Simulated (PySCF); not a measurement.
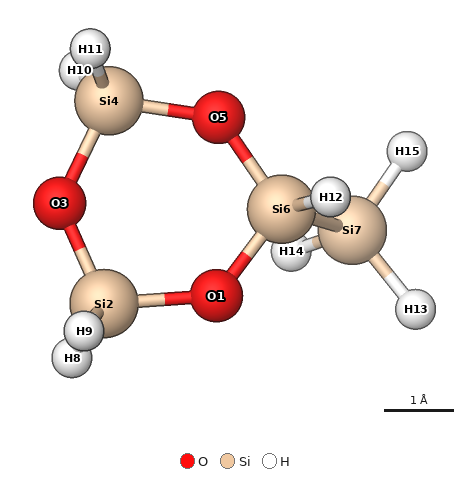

Fig. 1: The input geometry (ball-and-stick view, seen at a tilt; atoms are numbered from 1 in the order of the input). Bond lengths as drawn: H–Si 1.43 to 1.48 Å, O–Si 1.60 to 1.68 Å and Si–Si 2.29 Å.

Run report: Si₄H₈O₃, geometry relaxation

System: Si₄H₈O₃.
Method: PBE0-D3(BJ)/def2-SVP geometry optimisation, gas phase (PySCF 2.14.0).

**The input**
```
{"job": {"xc": "PBE0", "basis": "def2-SVP", "d3": "d3bj", "grid": 2, "kind": "geom", "shake": 0.01}, "charge": 0, "multiplicity": 1}
O     -1.256967    -0.362417     0.552619
Si    -1.869783     1.126147     0.184544
O     -0.645913     2.159934    -0.022837
Si     1.008070     1.953258     0.161521
O      1.263790     0.393031     0.523822
Si     0.252610    -0.864639     0.747317
Si     0.698871    -2.404000    -0.891478
H     -2.503560     1.013244    -1.110539
H     -2.627343     1.596844     1.355355
H      1.573563     2.183902    -1.127391
H      1.379552     2.753120     1.311078
H      0.351160    -1.142913     2.192241
H     -0.123769    -3.618911    -0.705698
H      0.397633    -1.972423    -2.267913
H      2.091161    -2.839549    -0.887969
```

The first line tells a small driver script what to run in PySCF; the rest is the geometry in Å.

Hardware: 1 CPU thread, shared host.

Command:
```bash
OMP_NUM_THREADS=1 python <driver script> task.json out
```

**What the program printed**
```
step   0  E = -1387.42469378  max force = 0.036647
step   1  E = -1387.44341490  max force = 0.007522
step   2  E = -1387.44411030  max force = 0.002243
step   3  E = -1387.44419763  max force = 0.000620
step   4  E = -1387.44420649  max force = 0.000477
step   5  E = -1387.44422178  max force = 0.000494
step   6  E = -1387.44423247  max force = 0.000658
step   7  E = -1387.44424657  max force = 0.000672
step   8  E = -1387.44425729  max force = 0.000345
optimisation converged
```

**Trajectory as extended XYZ (Å, eV, eV/Å), 9 frames, from step=0 to step=8**
```
15
Properties=species:S:1:pos:R:3:forces:R:3 step=0 energy=-37753.74892
O    -1.2570   -0.3624    0.5526   -1.8844   0.3104  -0.3498
Si   -1.8698    1.1261    0.1845   -0.5809  -0.3057   0.3878
O    -0.6459    2.1599   -0.0228    1.4553   0.8397  -0.0835
Si    1.0081    1.9533    0.1615   -1.4130   0.4330   0.1671
O     1.2638    0.3930    0.5238    1.1060  -0.0706  -0.0704
Si    0.2526   -0.8646    0.7473    0.9304  -1.0176   0.9350
Si    0.6989   -2.4040   -0.8915   -0.1972  -0.7005  -0.0959
H    -2.5036    1.0132   -1.1105   -0.8096  -0.0380  -0.5155
H    -2.6273    1.5968    1.3554   -0.5105   0.0087   0.0257
H     1.5736    2.1839   -1.1274    0.7755   0.5546  -0.9385
H     1.3796    2.7531    1.3111    0.5124   0.5952   0.3447
H     0.3512   -1.1429    2.1922    0.2390  -0.6591   0.2329
H    -0.1238   -3.6189   -0.7057   -0.2279  -0.2910   0.1642
H     0.3976   -1.9724   -2.2679   -0.1327   0.4848  -0.2869
H     2.0912   -2.8396   -0.8880    0.7379  -0.1440   0.0831
15
Properties=species:S:1:pos:R:3:forces:R:3 step=1 energy=-37754.25834
O    -1.2872   -0.3449    0.5365   -0.1931   0.0915  -0.0621
Si   -1.9186    1.1553    0.1715    0.3575  -0.1222   0.1050
O    -0.6342    2.1954   -0.0219   -0.0284   0.0197   0.0289
Si    1.0118    2.0101    0.1483   -0.3868  -0.3522   0.1630
O     1.2848    0.4078    0.5117    0.0787   0.0519  -0.0441
Si    0.2688   -0.8959    0.7552    0.0416   0.3243   0.1551
Si    0.7195   -2.4996   -0.8709   -0.0843  -0.2470  -0.0705
H    -2.6514    1.0662   -1.1093   -0.1607   0.0214  -0.0537
H    -2.7535    1.6123    1.3119   -0.0793   0.0158  -0.0617
H     1.6519    2.3257   -1.1375    0.1993   0.1364  -0.1804
H     1.4728    2.8488    1.2773    0.1147   0.1046   0.0115
H     0.4079   -1.3135    2.1788    0.0399  -0.1516  -0.0363
H    -0.1230   -3.7171   -0.6662   -0.0389  -0.0110   0.0436
H     0.3935   -1.9504   -2.2208    0.0129   0.0994  -0.0154
H     2.1459   -2.9256   -0.8501    0.1271   0.0190   0.0172
15
Properties=species:S:1:pos:R:3:forces:R:3 step=2 energy=-37754.27727
O    -1.2898   -0.3443    0.5390   -0.0640   0.0575  -0.0022
Si   -1.9180    1.1536    0.1715    0.0971  -0.0659   0.0057
O    -0.6370    2.1962   -0.0223    0.0260  -0.0021   0.0187
Si    1.0082    2.0072    0.1462   -0.1020  -0.0863   0.0084
O     1.2894    0.4083    0.5105   -0.0005   0.0122   0.0028
Si    0.2700   -0.8919    0.7590    0.0382   0.0898   0.0176
Si    0.7158   -2.5072   -0.8685   -0.0176  -0.1153  -0.0287
H    -2.6738    1.0674   -1.1037   -0.0351   0.0112   0.0156
H    -2.7658    1.6146    1.3009   -0.0337   0.0144  -0.0225
H     1.6692    2.3393   -1.1407    0.0310   0.0333   0.0087
H     1.4881    2.8558    1.2670    0.0263   0.0268  -0.0264
H     0.4192   -1.3476    2.1705    0.0129  -0.0401  -0.0196
H    -0.1352   -3.7208   -0.6609    0.0011   0.0200   0.0107
H     0.3971   -1.9317   -2.2121    0.0168   0.0256   0.0061
H     2.1515   -2.9243   -0.8418    0.0035   0.0188   0.0050
15
Properties=species:S:1:pos:R:3:forces:R:3 step=3 energy=-37754.27964
O    -1.2901   -0.3426    0.5422   -0.0065   0.0246   0.0238
Si   -1.9174    1.1536    0.1742   -0.0066  -0.0175  -0.0099
O    -0.6373    2.1963   -0.0209    0.0147  -0.0071   0.0111
Si    1.0065    2.0063    0.1451    0.0004   0.0086  -0.0188
O     1.2916    0.4087    0.5090   -0.0191  -0.0008   0.0166
Si    0.2718   -0.8907    0.7574    0.0191  -0.0073  -0.0319
Si    0.7135   -2.5143   -0.8689   -0.0028  -0.0074  -0.0026
H    -2.6835    1.0690   -1.0958    0.0007   0.0011   0.0041
H    -2.7724    1.6205    1.2962   -0.0031   0.0026  -0.0020
H     1.6738    2.3472   -1.1381   -0.0039  -0.0021   0.0110
H     1.4940    2.8623    1.2579    0.0014   0.0005  -0.0047
H     0.4265   -1.3632    2.1624    0.0047  -0.0008   0.0007
H    -0.1430   -3.7225   -0.6599   -0.0020   0.0059   0.0008
H     0.4048   -1.9280   -2.2104    0.0087  -0.0025  -0.0017
H     2.1503   -2.9280   -0.8358   -0.0058   0.0022   0.0032
15
Properties=species:S:1:pos:R:3:forces:R:3 step=4 energy=-37754.27988
O    -1.2897   -0.3413    0.5454    0.0008   0.0097   0.0242
Si   -1.9177    1.1539    0.1762   -0.0106  -0.0058  -0.0091
O    -0.6373    2.1961   -0.0200    0.0063  -0.0025   0.0066
Si    1.0064    2.0068    0.1442    0.0070   0.0118  -0.0123
O     1.2918    0.4093    0.5084   -0.0120  -0.0007   0.0131
Si    0.2728   -0.8905    0.7559    0.0065  -0.0104  -0.0245
Si    0.7123   -2.5158   -0.8700   -0.0016   0.0087  -0.0009
H    -2.6852    1.0684   -1.0927    0.0038   0.0000  -0.0002
H    -2.7733    1.6230    1.2969    0.0009  -0.0004   0.0005
H     1.6735    2.3479   -1.1385   -0.0044  -0.0036   0.0018
H     1.4957    2.8640    1.2552   -0.0007  -0.0022  -0.0006
H     0.4298   -1.3653    2.1600    0.0046   0.0001   0.0002
H    -0.1478   -3.7210   -0.6608   -0.0034   0.0022  -0.0006
H     0.4096   -1.9295   -2.2129    0.0053  -0.0045  -0.0019
H     2.1481   -2.9316   -0.8327   -0.0024  -0.0023   0.0037
15
Properties=species:S:1:pos:R:3:forces:R:3 step=5 energy=-37754.28030
O    -1.2879   -0.3377    0.5568    0.0094  -0.0210   0.0221
Si   -1.9179    1.1543    0.1824   -0.0064   0.0158  -0.0092
O    -0.6372    2.1958   -0.0177   -0.0130   0.0088  -0.0015
Si    1.0066    2.0082    0.1409    0.0116   0.0034   0.0010
O     1.2925    0.4112    0.5075    0.0063   0.0031   0.0037
Si    0.2759   -0.8900    0.7534   -0.0174  -0.0044  -0.0039
Si    0.7081   -2.5169   -0.8733    0.0023   0.0254   0.0007
H    -2.6869    1.0646   -1.0853    0.0061  -0.0015  -0.0059
H    -2.7745    1.6290    1.3001    0.0050  -0.0048   0.0039
H     1.6707    2.3471   -1.1433   -0.0027  -0.0033  -0.0126
H     1.5003    2.8684    1.2475   -0.0021  -0.0040   0.0046
H     0.4404   -1.3708    2.1547    0.0048  -0.0007  -0.0023
H    -0.1638   -3.7133   -0.6651   -0.0048  -0.0037  -0.0033
H     0.4225   -1.9321   -2.2204   -0.0016  -0.0038  -0.0011
H     2.1402   -2.9430   -0.8237    0.0025  -0.0094   0.0037
15
Properties=species:S:1:pos:R:3:forces:R:3 step=6 energy=-37754.28059
O    -1.2856   -0.3349    0.5707    0.0105  -0.0338   0.0186
Si   -1.9173    1.1541    0.1885    0.0005   0.0239  -0.0094
O    -0.6371    2.1953   -0.0166   -0.0218   0.0138  -0.0040
Si    1.0072    2.0089    0.1366    0.0109  -0.0056   0.0060
O     1.2938    0.4130    0.5076    0.0171   0.0076  -0.0021
Si    0.2793   -0.8892    0.7535   -0.0286   0.0007   0.0079
Si    0.7031   -2.5153   -0.8760    0.0056   0.0229   0.0019
H    -2.6857    1.0579   -1.0791    0.0053  -0.0020  -0.0065
H    -2.7747    1.6338    1.3034    0.0053  -0.0058   0.0043
H     1.6666    2.3435   -1.1510   -0.0013  -0.0019  -0.0155
H     1.5051    2.8724    1.2386   -0.0020  -0.0033   0.0048
H     0.4523   -1.3764    2.1516    0.0046  -0.0003  -0.0028
H    -0.1819   -3.7027   -0.6714   -0.0043  -0.0051  -0.0049
H     0.4333   -1.9305   -2.2262   -0.0051  -0.0001  -0.0004
H     2.1306   -2.9552   -0.8156    0.0030  -0.0110   0.0021
15
Properties=species:S:1:pos:R:3:forces:R:3 step=7 energy=-37754.28098
O    -1.2808   -0.3310    0.5981    0.0063  -0.0345   0.0119
Si   -1.9151    1.1524    0.1988    0.0092   0.0235  -0.0091
O    -0.6366    2.1940   -0.0165   -0.0235   0.0133  -0.0030
Si    1.0087    2.0090    0.1277    0.0064  -0.0162   0.0062
O     1.2975    0.4158    0.5091    0.0228   0.0123  -0.0072
Si    0.2856   -0.8877    0.7577   -0.0293   0.0034   0.0157
Si    0.6931   -2.5095   -0.8797    0.0075   0.0077   0.0034
H    -2.6807    1.0419   -1.0695    0.0021  -0.0021  -0.0039
H    -2.7742    1.6411    1.3081    0.0031  -0.0041   0.0030
H     1.6588    2.3332   -1.1674    0.0003   0.0005  -0.0114
H     1.5137    2.8795    1.2207   -0.0007  -0.0003   0.0023
H     0.4748   -1.3855    2.1500    0.0032   0.0026  -0.0018
H    -0.2154   -3.6810   -0.6854   -0.0021  -0.0041  -0.0061
H     0.4482   -1.9204   -2.2327   -0.0068   0.0063   0.0017
H     2.1114   -2.9771   -0.8045    0.0014  -0.0084  -0.0018
15
Properties=species:S:1:pos:R:3:forces:R:3 step=8 energy=-37754.28127
O    -1.2752   -0.3285    0.6281   -0.0017  -0.0178   0.0054
Si   -1.9117    1.1490    0.2082    0.0120   0.0122  -0.0070
O    -0.6358    2.1912   -0.0188   -0.0134   0.0055   0.0012
Si    1.0107    2.0072    0.1174    0.0001  -0.0176   0.0014
O     1.3024    0.4177    0.5121    0.0166   0.0119  -0.0077
Si    0.2924   -0.8863    0.7664   -0.0147   0.0001   0.0132
Si    0.6822   -2.5013   -0.8819    0.0053  -0.0095   0.0043
H    -2.6737    1.0209   -1.0608   -0.0014  -0.0014   0.0003
H    -2.7729    1.6477    1.3111   -0.0002  -0.0008   0.0006
H     1.6514    2.3189   -1.1859    0.0013   0.0021  -0.0032
H     1.5220    2.8868    1.2001    0.0008   0.0024  -0.0015
H     0.4980   -1.3925    2.1530    0.0009   0.0060   0.0004
H    -0.2490   -3.6576   -0.7019    0.0003  -0.0011  -0.0053
H     0.4573   -1.9014   -2.2335   -0.0052   0.0105   0.0030
H     2.0906   -2.9973   -0.7989   -0.0008  -0.0026  -0.0053
```

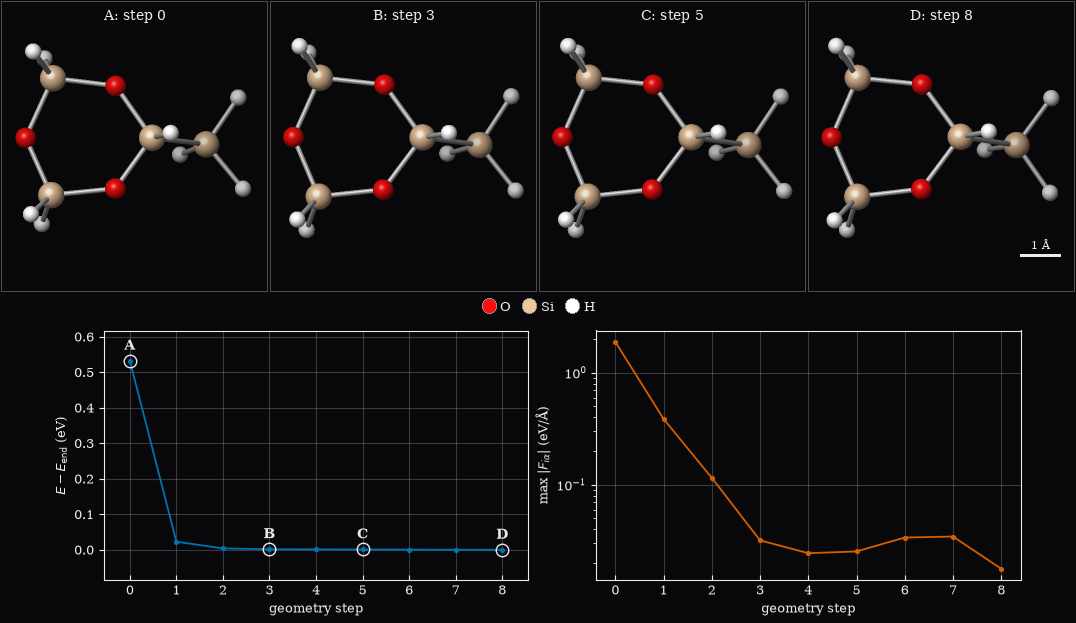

Fig. 2: Frames of the relaxation (ball-and-stick view, seen at a tilt) above the curves, on which the letters mark them (steps are counted from 0).

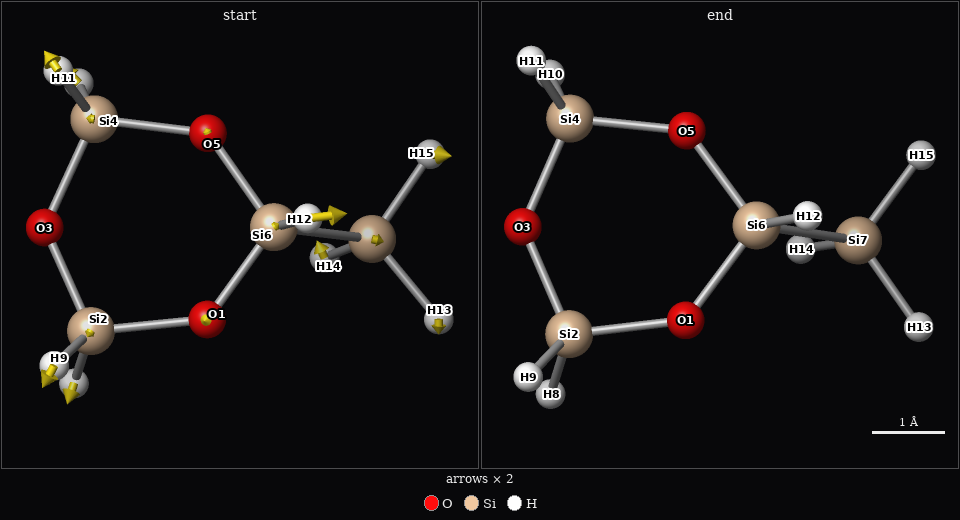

Fig. 3: Before (left) and after (right) the relaxation, at one scale (ball-and-stick view, seen at a tilt). The yellow arrows give the displacements, magnified 2 times. After 8 geometry steps the energy has fallen by 0.532 eV. Largest force component: 1.9 eV/Å at the start, 0.018 eV/Å at the end. H12 moves most after the best rigid fit: 0.30 Å. Largest moves by element: H 0.30 Å, Si 0.09 Å, O 0.07 Å. Among the contacts that change: O1–Si6 1.603 → 1.670 Å, Si4–H10 1.426 → 1.485 Å, Si6–Si7 2.292 → 2.340 Å, Si2–O3 1.615 → 1.663 Å. Among the angles that change: Si7–Si6–H12 124.1° → 113.4°, H10–Si4–H11 121.7° → 111.5°, H8–Si2–H9 120.8° → 111.5°. (Atoms are counted from 1 in the order of the input.)

**Results in brief**

| quantity | value |
| --- | --- |
| outcome | converged |
| total energy | −1387.444257 hartree |
| dipole moment | 0.08 D |
| point group | C1 |
| wall time | 2.3 min |
| peak memory | 0.79 GiB |

Hardware: one thread of Arm Neoverse V1. The machine was shared with other jobs.
